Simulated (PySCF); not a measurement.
## Electronic structure of C$_{3}$H$_{9}$AlF$_{2}$O in real space

```xyz
16

C    -1.4832    0.5591   -1.1952
O    -0.6610   -0.0247   -0.2094
C    -1.3453   -0.9190    0.6455
Al    1.0980    0.6665   -0.3595
C     2.0682   -0.4550    1.0531
F     2.8673    0.6274    0.4222
F     2.1424   -0.1682    2.3819
H    -1.9056   -0.2066   -1.8503
H    -2.2867    1.1410   -0.7374
H    -0.8371    1.2199   -1.7727
H    -2.1640   -0.4075    1.1587
H    -1.7427   -1.7646    0.0775
H    -0.6194   -1.2733    1.3758
H     1.4071    0.1880   -1.8143
H     0.7393    2.1603   -0.0868
H     2.7149   -1.3343    0.8995
```

Geometry: GFN2-xTB.

All numbers below come from PySCF 2.14.0, PBE0/pcSseg-1, SCF density, gas phase, non-relativistic.

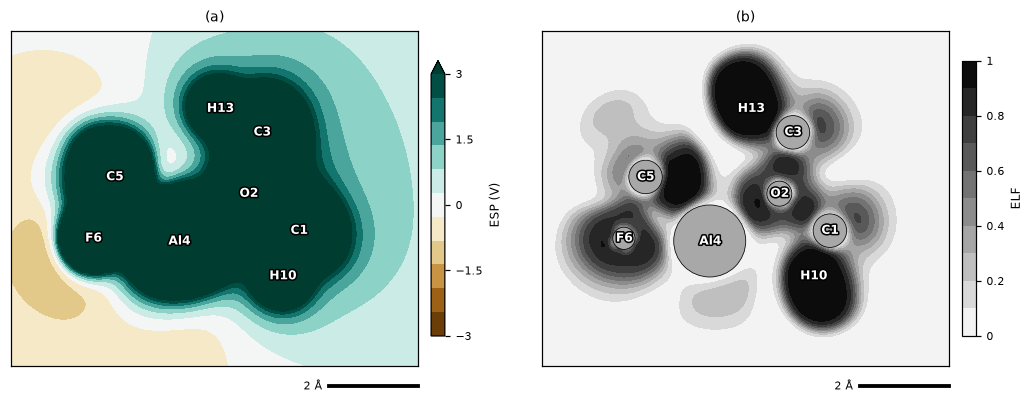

Figure 1. (a) electrostatic potential; (b) ELF on the plane of atoms O2, C1 and H10. Grey discs cover the atomic cores in the ELF map.

Read the bonding off the picture.

The plane passes through C, O, Al, F and H nuclei.
C–O (1.41 Å): the ELF peaks at about 0.90 between the atoms, as expected for a polar covalent bond.
Al–O (1.90 Å): the ELF peaks at about 0.90 in the valence shell of O, 0.5 Å from its nucleus, and is about 0.40 at the midpoint.
Al–F (1.93 Å): the ELF is about 0.20 at the midpoint.
C–Al (2.05 Å): the ELF peaks at about 0.90 in the valence shell of C, 0.7 Å from its nucleus, and is about 0.75 at the midpoint.
C–H (1.09 Å): the ELF climbs to about 1 towards the hydrogen, as it does in any bond to H; an ordinary covalent bond to hydrogen.
The ELF also peaks beside F6, away from the bonds: lone-pair regions.
In this plane, outside the dense part of the molecule, the potential is most negative (−1.2 V) near F6.

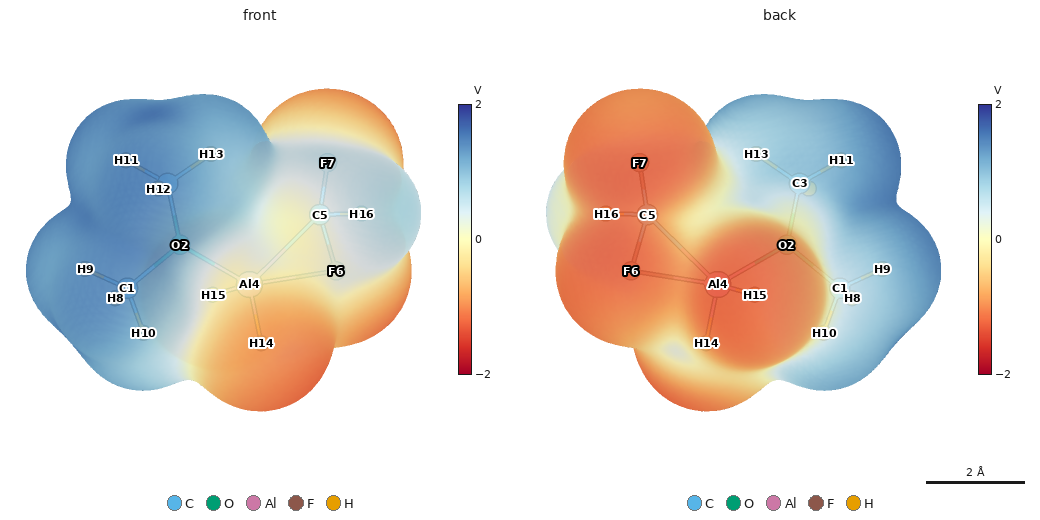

Figure 2. The molecular electrostatic potential painted on the density surface at 0.002 e/bohr³, seen from the front and from behind; the colour scale runs from red (negative) to blue (positive).

Where is the surface potential most negative and most positive?

The most negative region (about −1.3 V) lies over F6, F7 and H15, the most positive (about +1.5 V) over the C and H atoms.

The PBE0/pcSseg-1 NMR shielding run behind this (16 atoms in its input) took 35 s (wall time) on one thread of Arm Neoverse V1, with a peak memory of 0.77 GiB. The host was shared with other jobs.
